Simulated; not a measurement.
Molecular dynamics of BNH₅Cl (part 1 of 4)

System: BNH₅Cl.
Method: RHF/cc-pVDZ.

It belongs to a series of runs on one base structure; here: dynamics from the highest image of the converged band. Figures and captions count atoms from 1; the log counts them from 0 in places.

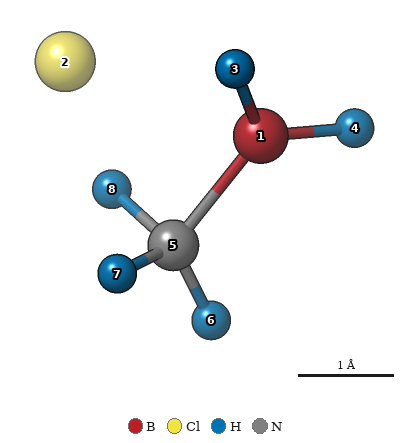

*The input geometry (ball-and-stick view, seen at a tilt; atoms are numbered from 1 in the order of the input).*

## Input file
```yaml
crystal:
  periodic: [false, false, false]
  atoms:
    - { symbol: B, position_ang: [0.037837, -0.450944, -0.21892] }
    - { symbol: Cl, position_ang: [-0.289847, 0.248438, 2.62747] }
    - { symbol: H, position_ang: [1.046172, 0.117195, -0.482057] }
    - { symbol: H, position_ang: [-1.032388, -0.173506, -0.649905] }
    - { symbol: "N", position_ang: [0.141199, -1.678626, 0.637039] }
    - { symbol: H, position_ang: [-0.595806, -2.357496, 0.542757] }
    - { symbol: H, position_ang: [1.04134, -2.127463, 0.672666] }
    - { symbol: H, position_ang: [-0.016608, -1.106398, 1.62545] }
basis:
  gaussian: { orbitals: cc-pVDZ }
hamiltonian:
  xc: hf
md:
  timestep: 0.5
  n_steps: 200
  ensemble: nve
  temperature: 300.0
  initial_velocities: maxwell_boltzmann
  seed: 11445
```

Machine: 1 thread of Arm Neoverse V1, 24 GiB of memory available, shared host.

Run as:
```bash
dft run input.yaml --threads 1 --pin off --max-ram 2048MiB --backend cpu --events-out ev --progress --plain --runs-dir out
```

## What the program printed
```
Engine: dft, aarch64-unknown-linux-gnu
Functional definition: HF
  exchange = exact_x
  correlation = 0
775 factors; integrals over basis functions are off by at most 2.9e-4 eV
mean field evaluation 1: about -14734.6227 eV, gradient 2.4e1 eV
mean field evaluation 2: about -14734.7033 eV, gradient 2.5e1 eV
mean field evaluation 4: about -14736.4998 eV, gradient 2.1e0 eV
mean field evaluation 8: about -14736.5199 eV, gradient 1.4e-1 eV
mean field -14736.52002683 eV, -541.5571222140 hartree, gradient 6.0e-5 eV, S^2 0.000000; 0 other end points of the search recorded, 0 dependent functions left out
the calculation of the forces begins
reference -14736.52002683 eV, -541.5571222140 hartree; 17, 17 occupied and 54, 54 virtual orbitals, 775 factors
md step     0: t =     0.00 fs  T =   300.0 K  F+E_penalty+E_count = -14736.52002683 eV  E_kin = 0.232668 eV  conserved = -14736.28735883 eV  (35 SCF iters)
these checks for a lower state are left out or cut short: starts, cluster_reference, orbital_swaps, neighbouring_geometries, increment
775 factors; integrals over basis functions are off by at most 2.9e-4 eV
mean field evaluation 16: about -14736.5176 eV, gradient 8.7e-4 eV
mean field -14736.51763509 eV, -541.5570343193 hartree, gradient 7.4e-5 eV, S^2 0.000000; 0 other end points of the search recorded, 0 dependent functions left out
the calculation of the forces begins
reference -14736.51763509 eV, -541.5570343193 hartree; 17, 17 occupied and 54, 54 virtual orbitals, 775 factors
md step     1: t =     0.50 fs  T =   297.0 K  F+E_penalty+E_count = -14736.51763509 eV  E_kin = 0.230307 eV  conserved = -14736.28732792 eV  (34 SCF iters)
[... from here on the SCF iterations and repeated set-up lines of each step are left out, up to the last step ...]
md step     2: t =     1.00 fs  T =   287.9 K  F+E_penalty+E_count = -14736.51049153 eV  E_kin = 0.223245 eV  conserved = -14736.28724616 eV  (34 SCF iters)
md step     3: t =     1.50 fs  T =   274.3 K  F+E_penalty+E_count = -14736.49987152 eV  E_kin = 0.212733 eV  conserved = -14736.28713847 eV  (34 SCF iters)
md step     4: t =     2.00 fs  T =   258.4 K  F+E_penalty+E_count = -14736.48746081 eV  E_kin = 0.200425 eV  conserved = -14736.28703562 eV  (34 SCF iters)
md step     5: t =     2.50 fs  T =   242.3 K  F+E_penalty+E_count = -14736.47487547 eV  E_kin = 0.187912 eV  conserved = -14736.28696330 eV  (33 SCF iters)
md step     6: t =     3.00 fs  T =   227.4 K  F+E_penalty+E_count = -14736.46325806 eV  E_kin = 0.176324 eV  conserved = -14736.28693397 eV  (34 SCF iters)
md step     7: t =     3.50 fs  T =   214.2 K  F+E_penalty+E_count = -14736.45308108 eV  E_kin = 0.166138 eV  conserved = -14736.28694344 eV  (34 SCF iters)
md step     8: t =     4.00 fs  T =   202.7 K  F+E_penalty+E_count = -14736.44421178 eV  E_kin = 0.157238 eV  conserved = -14736.28697351 eV  (25 SCF iters)
md step     9: t =     4.50 fs  T =   192.4 K  F+E_penalty+E_count = -14736.43619179 eV  E_kin = 0.149191 eV  conserved = -14736.28700086 eV  (25 SCF iters)
md step    10: t =     5.00 fs  T =   182.6 K  F+E_penalty+E_count = -14736.42859501 eV  E_kin = 0.141587 eV  conserved = -14736.28700827 eV  (25 SCF iters)
md step    11: t =     5.50 fs  T =   173.2 K  F+E_penalty+E_count = -14736.42129458 eV  E_kin = 0.134303 eV  conserved = -14736.28699196 eV  (26 SCF iters)
md step    12: t =     6.00 fs  T =   164.5 K  F+E_penalty+E_count = -14736.41452234 eV  E_kin = 0.127560 eV  conserved = -14736.28696235 eV  (25 SCF iters)
md step    13: t =     6.50 fs  T =   157.0 K  F+E_penalty+E_count = -14736.40871502 eV  E_kin = 0.121779 eV  conserved = -14736.28693622 eV  (26 SCF iters)
md step    14: t =     7.00 fs  T =   151.3 K  F+E_penalty+E_count = -14736.40426330 eV  E_kin = 0.117337 eV  conserved = -14736.28692623 eV  (25 SCF iters)
md step    15: t =     7.50 fs  T =   147.5 K  F+E_penalty+E_count = -14736.40132205 eV  E_kin = 0.114388 eV  conserved = -14736.28693385 eV  (25 SCF iters)
md step    16: t =     8.00 fs  T =   145.5 K  F+E_penalty+E_count = -14736.39978204 eV  E_kin = 0.112830 eV  conserved = -14736.28695197 eV  (33 SCF iters)
md step    17: t =     8.50 fs  T =   144.9 K  F+E_penalty+E_count = -14736.39937742 eV  E_kin = 0.112406 eV  conserved = -14736.28697138 eV  (34 SCF iters)
md step    18: t =     9.00 fs  T =   145.5 K  F+E_penalty+E_count = -14736.39982235 eV  E_kin = 0.112834 eV  conserved = -14736.28698824 eV  (33 SCF iters)
md step    19: t =     9.50 fs  T =   146.8 K  F+E_penalty+E_count = -14736.40087046 eV  E_kin = 0.113865 eV  conserved = -14736.28700583 eV  (33 SCF iters)
md step    20: t =    10.00 fs  T =   148.6 K  F+E_penalty+E_count = -14736.40227008 eV  E_kin = 0.115240 eV  conserved = -14736.28703043 eV  (34 SCF iters)
md step    21: t =    10.50 fs  T =   150.3 K  F+E_penalty+E_count = -14736.40367066 eV  E_kin = 0.116605 eV  conserved = -14736.28706598 eV  (34 SCF iters)
md step    22: t =    11.00 fs  T =   151.4 K  F+E_penalty+E_count = -14736.40456693 eV  E_kin = 0.117457 eV  conserved = -14736.28710948 eV  (35 SCF iters)
md step    23: t =    11.50 fs  T =   151.1 K  F+E_penalty+E_count = -14736.40434749 eV  E_kin = 0.117197 eV  conserved = -14736.28715035 eV  (34 SCF iters)
md step    24: t =    12.00 fs  T =   148.6 K  F+E_penalty+E_count = -14736.40245948 eV  E_kin = 0.115286 eV  conserved = -14736.28717313 eV  (33 SCF iters)
md step    25: t =    12.50 fs  T =   143.7 K  F+E_penalty+E_count = -14736.39864575 eV  E_kin = 0.111483 eV  conserved = -14736.28716296 eV  (34 SCF iters)
md step    26: t =    13.00 fs  T =   136.7 K  F+E_penalty+E_count = -14736.39316927 eV  E_kin = 0.106057 eV  conserved = -14736.28711217 eV  (34 SCF iters)
md step    27: t =    13.50 fs  T =   128.8 K  F+E_penalty+E_count = -14736.38692095 eV  E_kin = 0.099895 eV  conserved = -14736.28702624 eV  (34 SCF iters)
md step    28: t =    14.00 fs  T =   121.7 K  F+E_penalty+E_count = -14736.38132019 eV  E_kin = 0.094394 eV  conserved = -14736.28692644 eV  (33 SCF iters)
md step    29: t =    14.50 fs  T =   117.5 K  F+E_penalty+E_count = -14736.37797237 eV  E_kin = 0.091126 eV  conserved = -14736.28684613 eV  (34 SCF iters)
md step    30: t =    15.00 fs  T =   117.8 K  F+E_penalty+E_count = -14736.37814675 eV  E_kin = 0.091327 eV  conserved = -14736.28681976 eV  (34 SCF iters)
md step    31: t =    15.50 fs  T =   123.0 K  F+E_penalty+E_count = -14736.38224954 eV  E_kin = 0.095382 eV  conserved = -14736.28686715 eV  (34 SCF iters)
md step    32: t =    16.00 fs  T =   132.2 K  F+E_penalty+E_count = -14736.38952851 eV  E_kin = 0.102547 eV  conserved = -14736.28698171 eV  (34 SCF iters)
md step    33: t =    16.50 fs  T =   143.2 K  F+E_penalty+E_count = -14736.39818596 eV  E_kin = 0.111056 eV  conserved = -14736.28713001 eV  (33 SCF iters)
md step    34: t =    17.00 fs  T =   153.0 K  F+E_penalty+E_count = -14736.40590064 eV  E_kin = 0.118636 eV  conserved = -14736.28726495 eV  (34 SCF iters)
md step    35: t =    17.50 fs  T =   158.9 K  F+E_penalty+E_count = -14736.41055702 eV  E_kin = 0.123211 eV  conserved = -14736.28734572 eV  (33 SCF iters)
md step    36: t =    18.00 fs  T =   159.3 K  F+E_penalty+E_count = -14736.41088014 eV  E_kin = 0.123527 eV  conserved = -14736.28735310 eV  (34 SCF iters)
md step    37: t =    18.50 fs  T =   154.0 K  F+E_penalty+E_count = -14736.40673895 eV  E_kin = 0.119445 eV  conserved = -14736.28729367 eV  (34 SCF iters)
md step    38: t =    19.00 fs  T =   144.2 K  F+E_penalty+E_count = -14736.39905132 eV  E_kin = 0.111858 eV  conserved = -14736.28719286 eV  (33 SCF iters)
md step    39: t =    19.50 fs  T =   131.9 K  F+E_penalty+E_count = -14736.38939248 eV  E_kin = 0.102310 eV  conserved = -14736.28708285 eV  (34 SCF iters)
md step    40: t =    20.00 fs  T =   119.3 K  F+E_penalty+E_count = -14736.37949160 eV  E_kin = 0.092500 eV  conserved = -14736.28699149 eV  (34 SCF iters)
md step    41: t =    20.50 fs  T =   108.1 K  F+E_penalty+E_count = -14736.37079115 eV  E_kin = 0.083856 eV  conserved = -14736.28693555 eV  (33 SCF iters)
md step    42: t =    21.00 fs  T =    99.6 K  F+E_penalty+E_count = -14736.36417854 eV  E_kin = 0.077260 eV  conserved = -14736.28691866 eV  (34 SCF iters)
md step    43: t =    21.50 fs  T =    94.1 K  F+E_penalty+E_count = -14736.35992441 eV  E_kin = 0.072991 eV  conserved = -14736.28693341 eV  (35 SCF iters)
md step    44: t =    22.00 fs  T =    91.3 K  F+E_penalty+E_count = -14736.35779785 eV  E_kin = 0.070832 eV  conserved = -14736.28696588 eV  (33 SCF iters)
md step    45: t =    22.50 fs  T =    90.6 K  F+E_penalty+E_count = -14736.35728462 eV  E_kin = 0.070282 eV  conserved = -14736.28700226 eV  (34 SCF iters)
md step    46: t =    23.00 fs  T =    91.3 K  F+E_penalty+E_count = -14736.35780722 eV  E_kin = 0.070773 eV  conserved = -14736.28703423 eV  (33 SCF iters)
md step    47: t =    23.50 fs  T =    92.6 K  F+E_penalty+E_count = -14736.35885801 eV  E_kin = 0.071796 eV  conserved = -14736.28706179 eV  (34 SCF iters)
md step    48: t =    24.00 fs  T =    94.0 K  F+E_penalty+E_count = -14736.36000638 eV  E_kin = 0.072916 eV  conserved = -14736.28709007 eV  (34 SCF iters)
md step    49: t =    24.50 fs  T =    95.0 K  F+E_penalty+E_count = -14736.36082903 eV  E_kin = 0.073707 eV  conserved = -14736.28712169 eV  (33 SCF iters)
md step    50: t =    25.00 fs  T =    95.1 K  F+E_penalty+E_count = -14736.36087650 eV  E_kin = 0.073726 eV  conserved = -14736.28715005 eV  (33 SCF iters)
md step    51: t =    25.50 fs  T =    93.6 K  F+E_penalty+E_count = -14736.35977258 eV  E_kin = 0.072612 eV  conserved = -14736.28716027 eV  (34 SCF iters)
md step    52: t =    26.00 fs  T =    90.6 K  F+E_penalty+E_count = -14736.35743249 eV  E_kin = 0.070294 eV  conserved = -14736.28713847 eV  (34 SCF iters)
md step    53: t =    26.50 fs  T =    86.6 K  F+E_penalty+E_count = -14736.35425785 eV  E_kin = 0.067173 eV  conserved = -14736.28708456 eV  (34 SCF iters)
md step    54: t =    27.00 fs  T =    82.7 K  F+E_penalty+E_count = -14736.35112469 eV  E_kin = 0.064107 eV  conserved = -14736.28701770 eV  (34 SCF iters)
md step    55: t =    27.50 fs  T =    80.1 K  F+E_penalty+E_count = -14736.34908420 eV  E_kin = 0.062115 eV  conserved = -14736.28696942 eV  (34 SCF iters)
md step    56: t =    28.00 fs  T =    79.8 K  F+E_penalty+E_count = -14736.34888545 eV  E_kin = 0.061919 eV  conserved = -14736.28696622 eV  (35 SCF iters)
md step    57: t =    28.50 fs  T =    82.0 K  F+E_penalty+E_count = -14736.35057578 eV  E_kin = 0.063562 eV  conserved = -14736.28701355 eV  (33 SCF iters)
md step    58: t =    29.00 fs  T =    85.5 K  F+E_penalty+E_count = -14736.35341631 eV  E_kin = 0.066324 eV  conserved = -14736.28709215 eV  (34 SCF iters)
md step    59: t =    29.50 fs  T =    89.0 K  F+E_penalty+E_count = -14736.35616946 eV  E_kin = 0.069001 eV  conserved = -14736.28716873 eV  (34 SCF iters)
md step    60: t =    30.00 fs  T =    90.8 K  F+E_penalty+E_count = -14736.35760451 eV  E_kin = 0.070392 eV  conserved = -14736.28721254 eV  (34 SCF iters)
md step    61: t =    30.50 fs  T =    90.0 K  F+E_penalty+E_count = -14736.35697510 eV  E_kin = 0.069768 eV  conserved = -14736.28720750 eV  (33 SCF iters)
md step    62: t =    31.00 fs  T =    86.6 K  F+E_penalty+E_count = -14736.35428140 eV  E_kin = 0.067126 eV  conserved = -14736.28715558 eV  (34 SCF iters)
md step    63: t =    31.50 fs  T =    81.5 K  F+E_penalty+E_count = -14736.35025698 eV  E_kin = 0.063184 eV  conserved = -14736.28707293 eV  (34 SCF iters)
md step    64: t =    32.00 fs  T =    76.3 K  F+E_penalty+E_count = -14736.34612513 eV  E_kin = 0.059141 eV  conserved = -14736.28698451 eV  (35 SCF iters)
md step    65: t =    32.50 fs  T =    72.6 K  F+E_penalty+E_count = -14736.34321593 eV  E_kin = 0.056300 eV  conserved = -14736.28691596 eV  (34 SCF iters)
md step    66: t =    33.00 fs  T =    71.8 K  F+E_penalty+E_count = -14736.34256658 eV  E_kin = 0.055681 eV  conserved = -14736.28688541 eV  (34 SCF iters)
md step    67: t =    33.50 fs  T =    74.5 K  F+E_penalty+E_count = -14736.34463814 eV  E_kin = 0.057742 eV  conserved = -14736.28689653 eV  (34 SCF iters)
md step    68: t =    34.00 fs  T =    80.4 K  F+E_penalty+E_count = -14736.34925663 eV  E_kin = 0.062320 eV  conserved = -14736.28693707 eV  (34 SCF iters)
md step    69: t =    34.50 fs  T =    88.7 K  F+E_penalty+E_count = -14736.35579874 eV  E_kin = 0.068813 eV  conserved = -14736.28698525 eV  (34 SCF iters)
md step    70: t =    35.00 fs  T =    98.6 K  F+E_penalty+E_count = -14736.36352365 eV  E_kin = 0.076502 eV  conserved = -14736.28702131 eV  (34 SCF iters)
md step    71: t =    35.50 fs  T =   109.4 K  F+E_penalty+E_count = -14736.37187620 eV  E_kin = 0.084839 eV  conserved = -14736.28703744 eV  (34 SCF iters)
md step    72: t =    36.00 fs  T =   120.6 K  F+E_penalty+E_count = -14736.38060846 eV  E_kin = 0.093567 eV  conserved = -14736.28704104 eV  (33 SCF iters)
md step    73: t =    36.50 fs  T =   132.3 K  F+E_penalty+E_count = -14736.38966939 eV  E_kin = 0.102619 eV  conserved = -14736.28704995 eV  (34 SCF iters)
md step    74: t =    37.00 fs  T =   144.2 K  F+E_penalty+E_count = -14736.39893467 eV  E_kin = 0.111852 eV  conserved = -14736.28708247 eV  (34 SCF iters)
md step    75: t =    37.50 fs  T =   155.7 K  F+E_penalty+E_count = -14736.40792989 eV  E_kin = 0.120783 eV  conserved = -14736.28714648 eV  (34 SCF iters)
md step    76: t =    38.00 fs  T =   165.7 K  F+E_penalty+E_count = -14736.41571487 eV  E_kin = 0.128483 eV  conserved = -14736.28723185 eV  (34 SCF iters)
md step    77: t =    38.50 fs  T =   172.4 K  F+E_penalty+E_count = -14736.42104240 eV  E_kin = 0.133732 eV  conserved = -14736.28731026 eV  (33 SCF iters)
md step    78: t =    39.00 fs  T =   174.6 K  F+E_penalty+E_count = -14736.42279063 eV  E_kin = 0.135446 eV  conserved = -14736.28734452 eV  (34 SCF iters)
md step    79: t =    39.50 fs  T =   171.8 K  F+E_penalty+E_count = -14736.42052196 eV  E_kin = 0.133216 eV  conserved = -14736.28730620 eV  (34 SCF iters)
md step    80: t =    40.00 fs  T =   164.7 K  F+E_penalty+E_count = -14736.41490051 eV  E_kin = 0.127706 eV  conserved = -14736.28719423 eV  (34 SCF iters)
md step    81: t =    40.50 fs  T =   155.6 K  F+E_penalty+E_count = -14736.40769325 eV  E_kin = 0.120651 eV  conserved = -14736.28704253 eV  (34 SCF iters)
md step    82: t =    41.00 fs  T =   147.4 K  F+E_penalty+E_count = -14736.40124973 eV  E_kin = 0.114342 eV  conserved = -14736.28690752 eV  (33 SCF iters)
md step    83: t =    41.50 fs  T =   142.9 K  F+E_penalty+E_count = -14736.39765025 eV  E_kin = 0.110810 eV  conserved = -14736.28683975 eV  (34 SCF iters)
md step    84: t =    42.00 fs  T =   143.2 K  F+E_penalty+E_count = -14736.39794154 eV  E_kin = 0.111084 eV  conserved = -14736.28685726 eV  (34 SCF iters)
md step    85: t =    42.50 fs  T =   148.2 K  F+E_penalty+E_count = -14736.40185280 eV  E_kin = 0.114914 eV  conserved = -14736.28693888 eV  (35 SCF iters)
md step    86: t =    43.00 fs  T =   156.1 K  F+E_penalty+E_count = -14736.40809738 eV  E_kin = 0.121057 eV  conserved = -14736.28704017 eV  (34 SCF iters)
md step    87: t =    43.50 fs  T =   164.9 K  F+E_penalty+E_count = -14736.41503371 eV  E_kin = 0.127915 eV  conserved = -14736.28711894 eV  (34 SCF iters)
md step    88: t =    44.00 fs  T =   173.0 K  F+E_penalty+E_count = -14736.42131161 eV  E_kin = 0.134158 eV  conserved = -14736.28715337 eV  (33 SCF iters)
md step    89: t =    44.50 fs  T =   179.3 K  F+E_penalty+E_count = -14736.42622654 eV  E_kin = 0.139081 eV  conserved = -14736.28714538 eV  (34 SCF iters)
md step    90: t =    45.00 fs  T =   183.9 K  F+E_penalty+E_count = -14736.42971946 eV  E_kin = 0.142608 eV  conserved = -14736.28711179 eV  (33 SCF iters)
md step    91: t =    45.50 fs  T =   187.1 K  F+E_penalty+E_count = -14736.43214192 eV  E_kin = 0.145070 eV  conserved = -14736.28707233 eV  (34 SCF iters)
md step    92: t =    46.00 fs  T =   189.4 K  F+E_penalty+E_count = -14736.43396635 eV  E_kin = 0.146926 eV  conserved = -14736.28704052 eV  (34 SCF iters)
md step    93: t =    46.50 fs  T =   191.5 K  F+E_penalty+E_count = -14736.43557897 eV  E_kin = 0.148558 eV  conserved = -14736.28702099 eV  (33 SCF iters)
md step    94: t =    47.00 fs  T =   193.7 K  F+E_penalty+E_count = -14736.43720323 eV  E_kin = 0.150192 eV  conserved = -14736.28701144 eV  (33 SCF iters)
md step    95: t =    47.50 fs  T =   195.9 K  F+E_penalty+E_count = -14736.43892908 eV  E_kin = 0.151923 eV  conserved = -14736.28700633 eV  (34 SCF iters)
md step    96: t =    48.00 fs  T =   198.3 K  F+E_penalty+E_count = -14736.44079296 eV  E_kin = 0.153792 eV  conserved = -14736.28700065 eV  (34 SCF iters)
md step    97: t =    48.50 fs  T =   201.0 K  F+E_penalty+E_count = -14736.44285323 eV  E_kin = 0.155861 eV  conserved = -14736.28699206 eV  (34 SCF iters)
md step    98: t =    49.00 fs  T =   204.0 K  F+E_penalty+E_count = -14736.44522305 eV  E_kin = 0.158241 eV  conserved = -14736.28698197 eV  (34 SCF iters)
md step    99: t =    49.50 fs  T =   207.7 K  F+E_penalty+E_count = -14736.44804037 eV  E_kin = 0.161064 eV  conserved = -14736.28697593 eV  (33 SCF iters)
md step   100: t =    50.00 fs  T =   212.0 K  F+E_penalty+E_count = -14736.45137809 eV  E_kin = 0.164397 eV  conserved = -14736.28698114 eV  (34 SCF iters)
md step   101: t =    50.50 fs  T =   216.8 K  F+E_penalty+E_count = -14736.45513584 eV  E_kin = 0.168135 eV  conserved = -14736.28700065 eV  (34 SCF iters)
md step   102: t =    51.00 fs  T =   221.7 K  F+E_penalty+E_count = -14736.45899407 eV  E_kin = 0.171965 eV  conserved = -14736.28702917 eV  (34 SCF iters)
md step   103: t =    51.50 fs  T =   226.2 K  F+E_penalty+E_count = -14736.46250126 eV  E_kin = 0.175449 eV  conserved = -14736.28705189 eV  (34 SCF iters)
md step   104: t =    52.00 fs  T =   229.8 K  F+E_penalty+E_count = -14736.46530306 eV  E_kin = 0.178252 eV  conserved = -14736.28705097 eV  (34 SCF iters)
md step   105: t =    52.50 fs  T =   232.6 K  F+E_penalty+E_count = -14736.46741713 eV  E_kin = 0.180402 eV  conserved = -14736.28701502 eV  (33 SCF iters)
md step   106: t =    53.00 fs  T =   235.3 K  F+E_penalty+E_count = -14736.46940605 eV  E_kin = 0.182459 eV  conserved = -14736.28694666 eV  (35 SCF iters)
md step   107: t =    53.50 fs  T =   239.2 K  F+E_penalty+E_count = -14736.47234058 eV  E_kin = 0.185479 eV  conserved = -14736.28686137 eV  (33 SCF iters)
```

Time and hardware: the run behind this (8 atoms in its input) took 3 min on one thread of Arm Neoverse V1. The machine was shared, so the time is rough. The program was a development build.
